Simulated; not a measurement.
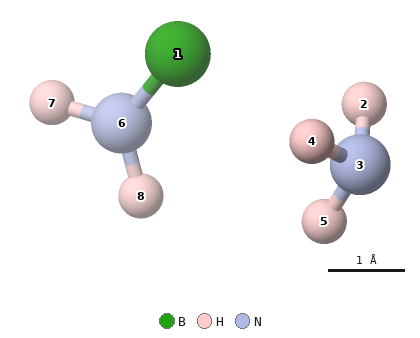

The structure as given in the input (ball-and-stick view, seen at a tilt; atoms are numbered from 1 in the order of the input). Bond lengths as drawn: B–N 1.39 Å and H–N 1.02 to 1.03 Å.

## Run report: BN2H5, molecular dynamics (part 1 of 3)

BN2H5, computed with RKS PBE-D4/def2-SVP.

It belongs to a series of runs on one base structure; here: dynamics from the highest image of the converged band. Figures and captions count atoms from 1; the log counts them from 0 in places.

Input file
```yaml
crystal:
  periodic: [false, false, false]
  atoms:
    - { symbol: B, position_ang: [-0.707611, -0.831467, 0.245415] }
    - { symbol: H, position_ang: [1.49184, 0.177707, 1.110091] }
    - { symbol: "N", position_ang: [2.06908, 0.068515, 0.263993] }
    - { symbol: H, position_ang: [1.830688, -0.870359, -0.086406] }
    - { symbol: H, position_ang: [1.713695, 0.741977, -0.426896] }
    - { symbol: "N", position_ang: [-1.322745, 0.026436, -0.658659] }
    - { symbol: H, position_ang: [-2.323687, -0.089063, -0.858567] }
    - { symbol: H, position_ang: [-0.874359, 0.776254, -1.193569] }
basis:
  gaussian: { orbitals: def2-SVP }
hamiltonian:
  xc: pbe
  dispersion: d4
md:
  timestep: 0.5
  n_steps: 200
  ensemble: nve
  temperature: 100.0
  initial_velocities: maxwell_boltzmann
  seed: 9960
```

Hardware: 2 threads of Arm Neoverse V1, 24 GiB of memory available, shared host.

Run as:
```bash
dft run input.yaml --threads 2 --pin off --max-ram 3072MiB --backend cpu --events-out ev --progress --plain --runs-dir out
```

Output
```
Engine: dft, aarch64-unknown-linux-gnu
Functional definition: PBE
  parameter kappa = 0.804
  parameter beta = 0.06672455060314922
  exchange = pbe_x(kappa = kappa, mu = beta*pi^2/3)
  correlation = pbe_c(beta = beta)
788 factors; their error is unknown
mean field evaluation 1: about -3715.9092 eV, gradient 7.8e1 eV
mean field evaluation 2: about -3648.5508 eV, gradient 1.6e2 eV
mean field evaluation 4: about -3727.8106 eV, gradient 9.1e0 eV
mean field evaluation 8: about -3728.0138 eV, gradient 1.8e-1 eV
mean field evaluation 16: about -3727.9755 eV, gradient 4.4e-4 eV
mean field -3727.97554924 eV, -137.0005745220 hartree, gradient 2.5e-5 eV, S^2 0.000000; 0 other end points of the search recorded, 0 dependent functions left out
the calculation of the forces begins
reference -3727.97558110 eV, -137.0005756928 hartree; 12, 12 occupied and 55, 55 virtual orbitals, 788 factors
md step     0: t =     0.00 fs  T =   100.0 K  F+E_penalty+E_count = -3728.06334042 eV  E_kin = 0.077556 eV  conserved = -3727.98578442 eV  (28 SCF iters)
these checks for a lower state are left out or cut short: starts, cluster_reference, orbital_swaps, neighbouring_geometries, increment
788 factors; their error is unknown
mean field -3727.97297915 eV, -137.0004800728 hartree, gradient 8.3e-6 eV, S^2 0.000000; 0 other end points of the search recorded, 0 dependent functions left out
the calculation of the forces begins
reference -3727.97301095 eV, -137.0004812416 hartree; 12, 12 occupied and 55, 55 virtual orbitals, 788 factors
md step     1: t =     0.50 fs  T =    96.8 K  F+E_penalty+E_count = -3728.06078253 eV  E_kin = 0.075048 eV  conserved = -3727.98573458 eV  (31 SCF iters)
[... from here on the SCF iterations and repeated set-up lines of each step are left out, up to the last step ...]
md step     2: t =     1.00 fs  T =    88.4 K  F+E_penalty+E_count = -3728.05413855 eV  E_kin = 0.068564 eV  conserved = -3727.98557443 eV  (30 SCF iters)
md step     3: t =     1.50 fs  T =    78.1 K  F+E_penalty+E_count = -3728.04592958 eV  E_kin = 0.060559 eV  conserved = -3727.98537070 eV  (30 SCF iters)
md step     4: t =     2.00 fs  T =    69.8 K  F+E_penalty+E_count = -3728.03931831 eV  E_kin = 0.054097 eV  conserved = -3727.98522140 eV  (31 SCF iters)
md step     5: t =     2.50 fs  T =    66.3 K  F+E_penalty+E_count = -3728.03661022 eV  E_kin = 0.051408 eV  conserved = -3727.98520179 eV  (31 SCF iters)
md step     6: t =     3.00 fs  T =    68.1 K  F+E_penalty+E_count = -3728.03811263 eV  E_kin = 0.052795 eV  conserved = -3727.98531790 eV  (31 SCF iters)
md step     7: t =     3.50 fs  T =    72.9 K  F+E_penalty+E_count = -3728.04204120 eV  E_kin = 0.056538 eV  conserved = -3727.98550349 eV  (31 SCF iters)
md step     8: t =     4.00 fs  T =    77.2 K  F+E_penalty+E_count = -3728.04551784 eV  E_kin = 0.059855 eV  conserved = -3727.98566307 eV  (30 SCF iters)
md step     9: t =     4.50 fs  T =    77.8 K  F+E_penalty+E_count = -3728.04602863 eV  E_kin = 0.060303 eV  conserved = -3727.98572575 eV  (31 SCF iters)
md step    10: t =     5.00 fs  T =    73.3 K  F+E_penalty+E_count = -3728.04253281 eV  E_kin = 0.056859 eV  conserved = -3727.98567414 eV  (30 SCF iters)
md step    11: t =     5.50 fs  T =    64.8 K  F+E_penalty+E_count = -3728.03576638 eV  E_kin = 0.050227 eV  conserved = -3727.98553963 eV  (31 SCF iters)
md step    12: t =     6.00 fs  T =    54.7 K  F+E_penalty+E_count = -3728.02778338 eV  E_kin = 0.042404 eV  conserved = -3727.98537889 eV  (31 SCF iters)
md step    13: t =     6.50 fs  T =    46.2 K  F+E_penalty+E_count = -3728.02108080 eV  E_kin = 0.035832 eV  conserved = -3727.98524920 eV  (31 SCF iters)
md step    14: t =     7.00 fs  T =    41.9 K  F+E_penalty+E_count = -3728.01769090 eV  E_kin = 0.032499 eV  conserved = -3727.98519195 eV  (30 SCF iters)
md step    15: t =     7.50 fs  T =    42.9 K  F+E_penalty+E_count = -3728.01851527 eV  E_kin = 0.033291 eV  conserved = -3727.98522438 eV  (31 SCF iters)
md step    16: t =     8.00 fs  T =    48.6 K  F+E_penalty+E_count = -3728.02304437 eV  E_kin = 0.037707 eV  conserved = -3727.98533713 eV  (31 SCF iters)
md step    17: t =     8.50 fs  T =    56.8 K  F+E_penalty+E_count = -3728.02950997 eV  E_kin = 0.044014 eV  conserved = -3727.98549550 eV  (31 SCF iters)
md step    18: t =     9.00 fs  T =    64.2 K  F+E_penalty+E_count = -3728.03544498 eV  E_kin = 0.049799 eV  conserved = -3727.98564576 eV  (29 SCF iters)
md step    19: t =     9.50 fs  T =    68.1 K  F+E_penalty+E_count = -3728.03853915 eV  E_kin = 0.052810 eV  conserved = -3727.98572883 eV  (31 SCF iters)
md step    20: t =    10.00 fs  T =    66.9 K  F+E_penalty+E_count = -3728.03755777 eV  E_kin = 0.051854 eV  conserved = -3727.98570347 eV  (31 SCF iters)
md step    21: t =    10.50 fs  T =    61.1 K  F+E_penalty+E_count = -3728.03296302 eV  E_kin = 0.047392 eV  conserved = -3727.98557078 eV  (30 SCF iters)
md step    22: t =    11.00 fs  T =    53.5 K  F+E_penalty+E_count = -3728.02686376 eV  E_kin = 0.041478 eV  conserved = -3727.98538566 eV  (30 SCF iters)
md step    23: t =    11.50 fs  T =    47.6 K  F+E_penalty+E_count = -3728.02214322 eV  E_kin = 0.036905 eV  conserved = -3727.98523859 eV  (30 SCF iters)
md step    24: t =    12.00 fs  T =    46.2 K  F+E_penalty+E_count = -3728.02107266 eV  E_kin = 0.035866 eV  conserved = -3727.98520685 eV  (31 SCF iters)
md step    25: t =    12.50 fs  T =    50.1 K  F+E_penalty+E_count = -3728.02414010 eV  E_kin = 0.038833 eV  conserved = -3727.98530727 eV  (31 SCF iters)
md step    26: t =    13.00 fs  T =    57.1 K  F+E_penalty+E_count = -3728.02979580 eV  E_kin = 0.044310 eV  conserved = -3727.98548590 eV  (30 SCF iters)
md step    27: t =    13.50 fs  T =    64.0 K  F+E_penalty+E_count = -3728.03526655 eV  E_kin = 0.049614 eV  conserved = -3727.98565294 eV  (30 SCF iters)
md step    28: t =    14.00 fs  T =    67.3 K  F+E_penalty+E_count = -3728.03792548 eV  E_kin = 0.052191 eV  conserved = -3727.98573424 eV  (30 SCF iters)
md step    29: t =    14.50 fs  T =    65.4 K  F+E_penalty+E_count = -3728.03644677 eV  E_kin = 0.050743 eV  conserved = -3727.98570392 eV  (30 SCF iters)
md step    30: t =    15.00 fs  T =    58.9 K  F+E_penalty+E_count = -3728.03123580 eV  E_kin = 0.045651 eV  conserved = -3727.98558529 eV  (30 SCF iters)
md step    31: t =    15.50 fs  T =    49.9 K  F+E_penalty+E_count = -3728.02409522 eV  E_kin = 0.038664 eV  conserved = -3727.98543073 eV  (31 SCF iters)
md step    32: t =    16.00 fs  T =    41.4 K  F+E_penalty+E_count = -3728.01742004 eV  E_kin = 0.032123 eV  conserved = -3727.98529719 eV  (31 SCF iters)
md step    33: t =    16.50 fs  T =    36.2 K  F+E_penalty+E_count = -3728.01329919 eV  E_kin = 0.028071 eV  conserved = -3727.98522821 eV  (30 SCF iters)
md step    34: t =    17.00 fs  T =    35.6 K  F+E_penalty+E_count = -3728.01281815 eV  E_kin = 0.027574 eV  conserved = -3727.98524412 eV  (30 SCF iters)
md step    35: t =    17.50 fs  T =    39.2 K  F+E_penalty+E_count = -3728.01572959 eV  E_kin = 0.030391 eV  conserved = -3727.98533888 eV  (31 SCF iters)
md step    36: t =    18.00 fs  T =    45.2 K  F+E_penalty+E_count = -3728.02055192 eV  E_kin = 0.035071 eV  conserved = -3727.98548100 eV  (30 SCF iters)
md step    37: t =    18.50 fs  T =    50.9 K  F+E_penalty+E_count = -3728.02507668 eV  E_kin = 0.039457 eV  conserved = -3727.98561964 eV  (30 SCF iters)
md step    38: t =    19.00 fs  T =    53.5 K  F+E_penalty+E_count = -3728.02717684 eV  E_kin = 0.041479 eV  conserved = -3727.98569804 eV  (29 SCF iters)
md step    39: t =    19.50 fs  T =    51.6 K  F+E_penalty+E_count = -3728.02569027 eV  E_kin = 0.040015 eV  conserved = -3727.98567555 eV  (30 SCF iters)
md step    40: t =    20.00 fs  T =    45.7 K  F+E_penalty+E_count = -3728.02102963 eV  E_kin = 0.035478 eV  conserved = -3727.98555205 eV  (30 SCF iters)
md step    41: t =    20.50 fs  T =    38.4 K  F+E_penalty+E_count = -3728.01515289 eV  E_kin = 0.029774 eV  conserved = -3727.98537915 eV  (31 SCF iters)
md step    42: t =    21.00 fs  T =    32.9 K  F+E_penalty+E_count = -3728.01074858 eV  E_kin = 0.025507 eV  conserved = -3727.98524186 eV  (29 SCF iters)
md step    43: t =    21.50 fs  T =    31.9 K  F+E_penalty+E_count = -3728.00993451 eV  E_kin = 0.024722 eV  conserved = -3727.98521248 eV  (30 SCF iters)
md step    44: t =    22.00 fs  T =    35.9 K  F+E_penalty+E_count = -3728.01316403 eV  E_kin = 0.027858 eV  conserved = -3727.98530614 eV  (30 SCF iters)
md step    45: t =    22.50 fs  T =    43.2 K  F+E_penalty+E_count = -3728.01899818 eV  E_kin = 0.033526 eV  conserved = -3727.98547194 eV  (30 SCF iters)
md step    46: t =    23.00 fs  T =    50.6 K  F+E_penalty+E_count = -3728.02487390 eV  E_kin = 0.039248 eV  conserved = -3727.98562634 eV  (30 SCF iters)
md step    47: t =    23.50 fs  T =    55.0 K  F+E_penalty+E_count = -3728.02837703 eV  E_kin = 0.042676 eV  conserved = -3727.98570134 eV  (31 SCF iters)
md step    48: t =    24.00 fs  T =    55.0 K  F+E_penalty+E_count = -3728.02829921 eV  E_kin = 0.042625 eV  conserved = -3727.98567431 eV  (31 SCF iters)
md step    49: t =    24.50 fs  T =    50.9 K  F+E_penalty+E_count = -3728.02501227 eV  E_kin = 0.039444 eV  conserved = -3727.98556832 eV  (31 SCF iters)
md step    50: t =    25.00 fs  T =    44.7 K  F+E_penalty+E_count = -3728.02013535 eV  E_kin = 0.034703 eV  conserved = -3727.98543232 eV  (31 SCF iters)
md step    51: t =    25.50 fs  T =    39.3 K  F+E_penalty+E_count = -3728.01578135 eV  E_kin = 0.030463 eV  conserved = -3727.98531804 eV  (31 SCF iters)
md step    52: t =    26.00 fs  T =    36.7 K  F+E_penalty+E_count = -3728.01374069 eV  E_kin = 0.028477 eV  conserved = -3727.98526347 eV  (31 SCF iters)
md step    53: t =    26.50 fs  T =    38.1 K  F+E_penalty+E_count = -3728.01487120 eV  E_kin = 0.029586 eV  conserved = -3727.98528492 eV  (31 SCF iters)
md step    54: t =    27.00 fs  T =    43.1 K  F+E_penalty+E_count = -3728.01883317 eV  E_kin = 0.033458 eV  conserved = -3727.98537505 eV  (31 SCF iters)
md step    55: t =    27.50 fs  T =    49.9 K  F+E_penalty+E_count = -3728.02420745 eV  E_kin = 0.038703 eV  conserved = -3727.98550465 eV  (31 SCF iters)
md step    56: t =    28.00 fs  T =    55.9 K  F+E_penalty+E_count = -3728.02896710 eV  E_kin = 0.043339 eV  conserved = -3727.98562820 eV  (31 SCF iters)
md step    57: t =    28.50 fs  T =    58.7 K  F+E_penalty+E_count = -3728.03120268 eV  E_kin = 0.045507 eV  conserved = -3727.98569582 eV  (29 SCF iters)
md step    58: t =    29.00 fs  T =    57.0 K  F+E_penalty+E_count = -3728.02990045 eV  E_kin = 0.044228 eV  conserved = -3727.98567264 eV  (31 SCF iters)
md step    59: t =    29.50 fs  T =    51.5 K  F+E_penalty+E_count = -3728.02546614 eV  E_kin = 0.039906 eV  conserved = -3727.98556009 eV  (31 SCF iters)
md step    60: t =    30.00 fs  T =    44.2 K  F+E_penalty+E_count = -3728.01967666 eV  E_kin = 0.034272 eV  conserved = -3727.98540493 eV  (31 SCF iters)
md step    61: t =    30.50 fs  T =    38.2 K  F+E_penalty+E_count = -3728.01494335 eV  E_kin = 0.029661 eV  conserved = -3727.98528195 eV  (30 SCF iters)
md step    62: t =    31.00 fs  T =    36.0 K  F+E_penalty+E_count = -3728.01316511 eV  E_kin = 0.027912 eV  conserved = -3727.98525345 eV  (31 SCF iters)
md step    63: t =    31.50 fs  T =    38.0 K  F+E_penalty+E_count = -3728.01478309 eV  E_kin = 0.029452 eV  conserved = -3727.98533110 eV  (30 SCF iters)
md step    64: t =    32.00 fs  T =    42.7 K  F+E_penalty+E_count = -3728.01860016 eV  E_kin = 0.033130 eV  conserved = -3727.98547022 eV  (31 SCF iters)
md step    65: t =    32.50 fs  T =    47.5 K  F+E_penalty+E_count = -3728.02245637 eV  E_kin = 0.036858 eV  conserved = -3727.98559879 eV  (30 SCF iters)
md step    66: t =    33.00 fs  T =    49.9 K  F+E_penalty+E_count = -3728.02432605 eV  E_kin = 0.038667 eV  conserved = -3727.98565927 eV  (30 SCF iters)
md step    67: t =    33.50 fs  T =    48.5 K  F+E_penalty+E_count = -3728.02321459 eV  E_kin = 0.037581 eV  conserved = -3727.98563353 eV  (30 SCF iters)
md step    68: t =    34.00 fs  T =    43.7 K  F+E_penalty+E_count = -3728.01946378 eV  E_kin = 0.033922 eV  conserved = -3727.98554211 eV  (31 SCF iters)
md step    69: t =    34.50 fs  T =    37.4 K  F+E_penalty+E_count = -3728.01445645 eV  E_kin = 0.029030 eV  conserved = -3727.98542686 eV  (31 SCF iters)
md step    70: t =    35.00 fs  T =    31.8 K  F+E_penalty+E_count = -3728.00997459 eV  E_kin = 0.024644 eV  conserved = -3727.98533082 eV  (31 SCF iters)
md step    71: t =    35.50 fs  T =    28.7 K  F+E_penalty+E_count = -3728.00752012 eV  E_kin = 0.022235 eV  conserved = -3727.98528477 eV  (31 SCF iters)
md step    72: t =    36.00 fs  T =    29.0 K  F+E_penalty+E_count = -3728.00781992 eV  E_kin = 0.022519 eV  conserved = -3727.98530122 eV  (31 SCF iters)
md step    73: t =    36.50 fs  T =    32.6 K  F+E_penalty+E_count = -3728.01062076 eV  E_kin = 0.025247 eV  conserved = -3727.98537361 eV  (32 SCF iters)
md step    74: t =    37.00 fs  T =    37.8 K  F+E_penalty+E_count = -3728.01479431 eV  E_kin = 0.029316 eV  conserved = -3727.98547803 eV  (31 SCF iters)
md step    75: t =    37.50 fs  T =    42.7 K  F+E_penalty+E_count = -3728.01872336 eV  E_kin = 0.033146 eV  conserved = -3727.98557753 eV  (31 SCF iters)
md step    76: t =    38.00 fs  T =    45.5 K  F+E_penalty+E_count = -3728.02088930 eV  E_kin = 0.035257 eV  conserved = -3727.98563184 eV  (28 SCF iters)
md step    77: t =    38.50 fs  T =    45.0 K  F+E_penalty+E_count = -3728.02049763 eV  E_kin = 0.034884 eV  conserved = -3727.98561346 eV  (31 SCF iters)
md step    78: t =    39.00 fs  T =    41.7 K  F+E_penalty+E_count = -3728.01788757 eV  E_kin = 0.032362 eV  conserved = -3727.98552514 eV  (31 SCF iters)
md step    79: t =    39.50 fs  T =    37.5 K  F+E_penalty+E_count = -3728.01446595 eV  E_kin = 0.029059 eV  conserved = -3727.98540652 eV  (30 SCF iters)
md step    80: t =    40.00 fs  T =    34.5 K  F+E_penalty+E_count = -3728.01208351 eV  E_kin = 0.026765 eV  conserved = -3727.98531839 eV  (30 SCF iters)
md step    81: t =    40.50 fs  T =    34.6 K  F+E_penalty+E_count = -3728.01210613 eV  E_kin = 0.026798 eV  conserved = -3727.98530799 eV  (30 SCF iters)
md step    82: t =    41.00 fs  T =    37.8 K  F+E_penalty+E_count = -3728.01469748 eV  E_kin = 0.029318 eV  conserved = -3727.98537994 eV  (30 SCF iters)
md step    83: t =    41.50 fs  T =    42.9 K  F+E_penalty+E_count = -3728.01874970 eV  E_kin = 0.033256 eV  conserved = -3727.98549403 eV  (31 SCF iters)
md step    84: t =    42.00 fs  T =    47.6 K  F+E_penalty+E_count = -3728.02249086 eV  E_kin = 0.036899 eV  conserved = -3727.98559210 eV  (30 SCF iters)
md step    85: t =    42.50 fs  T =    50.0 K  F+E_penalty+E_count = -3728.02437304 eV  E_kin = 0.038741 eV  conserved = -3727.98563158 eV  (31 SCF iters)
md step    86: t =    43.00 fs  T =    49.2 K  F+E_penalty+E_count = -3728.02373821 eV  E_kin = 0.038135 eV  conserved = -3727.98560327 eV  (30 SCF iters)
md step    87: t =    43.50 fs  T =    45.7 K  F+E_penalty+E_count = -3728.02098091 eV  E_kin = 0.035453 eV  conserved = -3727.98552778 eV  (30 SCF iters)
md step    88: t =    44.00 fs  T =    41.0 K  F+E_penalty+E_count = -3728.01724675 eV  E_kin = 0.031807 eV  conserved = -3727.98543954 eV  (31 SCF iters)
md step    89: t =    44.50 fs  T =    36.8 K  F+E_penalty+E_count = -3728.01390178 eV  E_kin = 0.028531 eV  conserved = -3727.98537074 eV  (30 SCF iters)
```

Run time: the PBE-D4/def2-SVP dynamics run behind this (8 atoms in its input) took 2.3 min of wall time on 2 threads of Arm Neoverse V1. The machine was shared with other jobs. The program was a development build.
